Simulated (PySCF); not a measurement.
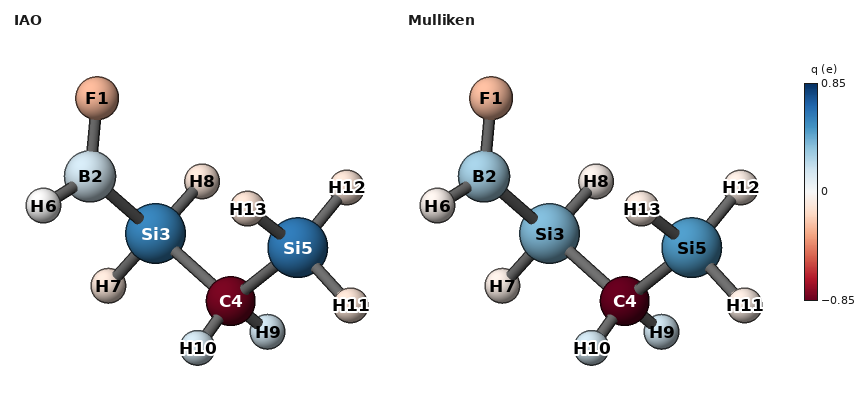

Atomic charges of one calculation by 2 schemes, on one colour scale. Computed geometry: GFN2-xTB optimisation. No frequency run is at hand to confirm it as a minimum. Computed with PBE0/pcSseg-1 (PySCF 2.14.0).

**On which atom do the schemes disagree most?**

On Si3 (from 0.38 to 0.56 e).

List the charges (e), one line for each set of equivalent atoms.

```tsv
atom	IAO	Mulliken
F1	−0.28	−0.27
B2	0.17	0.29
Si3	0.56	0.38
C4	−0.80	−0.85
Si5	0.60	0.48
H6	0.00	−0.04
H7	−0.10	−0.06
H8	−0.11	−0.05
H9	0.17	0.18
H10	0.16	0.17
H11	−0.11	−0.08
H12	−0.12	−0.07
H13	−0.13	−0.08
```

The geometry is semi-empirical. Around B, Si such bond lengths and angles can be off by a tenth of an ångström or more and by several degrees, and values that hang on the shape move with them.

The PBE0/pcSseg-1 NMR shielding run behind this (13 atoms in its input) took 58 s of wall time on one thread of Intel Xeon at 2.5 GHz, with a peak memory of 0.69 GiB. The host was shared with other jobs.
